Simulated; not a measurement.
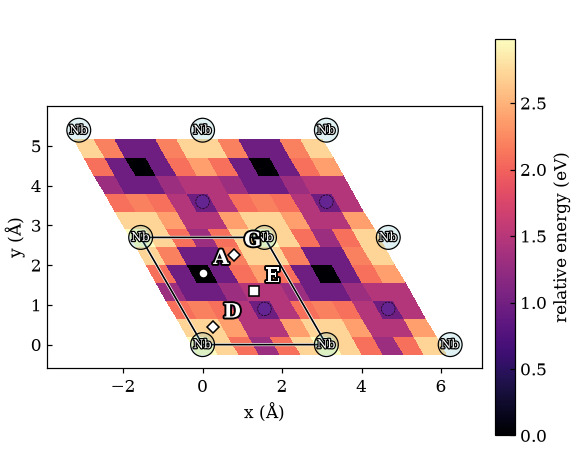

N on a two-dimensional sheet of Nb₂N of the M2X type (3 atoms of substrate and one adsorbate in a 1 × 1 cell). N is moved over the surface cell; relaxed at each place: the height of the adsorbate's atoms; substrate rigid; the origin of the map has the adsorbate above Nb1. Places are given modulo a cell vector. The map is drawn in real space over the plane of the surface. The grid has 6 × 6 points; 10 points were computed and 26 follow by symmetry. Energies: eV, counted from the lowest grid point. The magnetic moment jumps between some neighbouring points. With one adsorbate in each 1 × 1 cell, its nearest image is 3.1 Å away, so neighbouring adsorbates interact. Computed with DFT PBE+D3(BJ), scalar-relativistic, plane waves, PAW. Settings: cutoff 420 eV, k-mesh 9×9×1, gaussian smearing 0.1 eV, spin-polarised.

The picture shows one coloured cell a grid point, labelled circles for the atoms of the top layer and small ones for the second layer, the outline of one cell of the 2 × 2 shown, lettered points.

> Rank the lettered points by energy, lowest first.

A (0.00 eV), E (1.48 eV), G (2.19 eV), D (2.71 eV).

PAW datasets: the set soft_1.

Run time: a run of the calculation behind this (4 atoms in its input) needed 23 min (wall time) on one thread of Arm Neoverse V1. Command: `dft run input.yaml --threads 1 --pin off --max-ram 3072MiB --backend cpu --events-out ev --progress --plain --runs-dir out`. The host was shared, and the program was a development build.
